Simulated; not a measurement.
# CH₄AlFOSn: what the fields show

```xyz
9

C    -1.5281   -0.5216   -1.8054
Al   -2.1964   -0.2490    2.5310
F    -1.2111   -1.3107    3.3567
O    -1.6519    0.4205    1.0871
Sn   -0.7393    1.1114   -0.5521
H    -2.6283   -0.5363   -1.7173
H    -1.2519   -0.4429   -2.8683
H    -1.1559   -1.4826   -1.4088
H    -3.5995    0.0761    3.1590
```

Geometry: r2SCAN-D4/def2-SVP; core potentials replace the inner electrons of Sn.

Computed with isolated molecule in a Gaussian basis; Kohn-Sham density functional theory, functional PBE0.

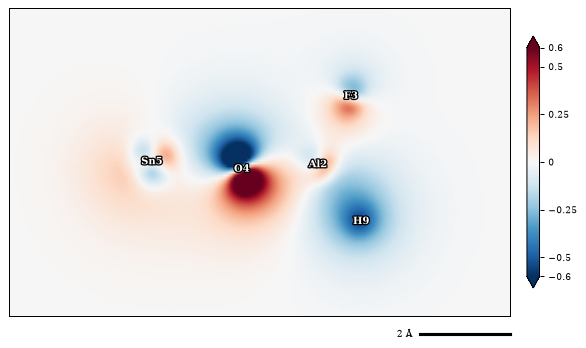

Figure 1. The HOMO−1 on the plane of atoms O4, Al2 and H9 (values in Å⁻³ᐟ²; the overall sign is arbitrary).

### Where does this orbital lie, and at what energy?

Its weight (Hirshfeld) is mainly on O4 (about 50 %), H9 (about 20 %), Al2 (about 15 %) and Sn5 (about 10 %). Its energy is −8.78 eV.

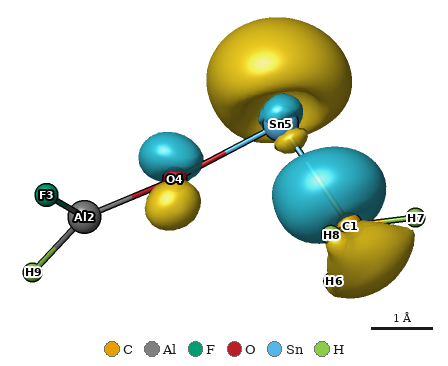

Figure 2. The HOMO at ±0.15 Å⁻³ᐟ² (yellow and cyan are the two phases), seen from one side.

### Describe this orbital and give its energy.

By Hirshfeld shares it lies mainly on Sn5 (about 55 %), C1 (about 30 %) and O4 (about 10 %). Its energy is −6.51 eV.

Time and hardware: the run behind this (9 atoms in its input) needed 6 s on 2 threads of Intel Xeon 6975P-C (Granite Rapids). The command was `dft run input.yaml --threads 2 --pin off --max-ram 4350MiB --events-out events.jsonl --progress --plain --runs-dir runs`. The host was shared, and the program was a development build.
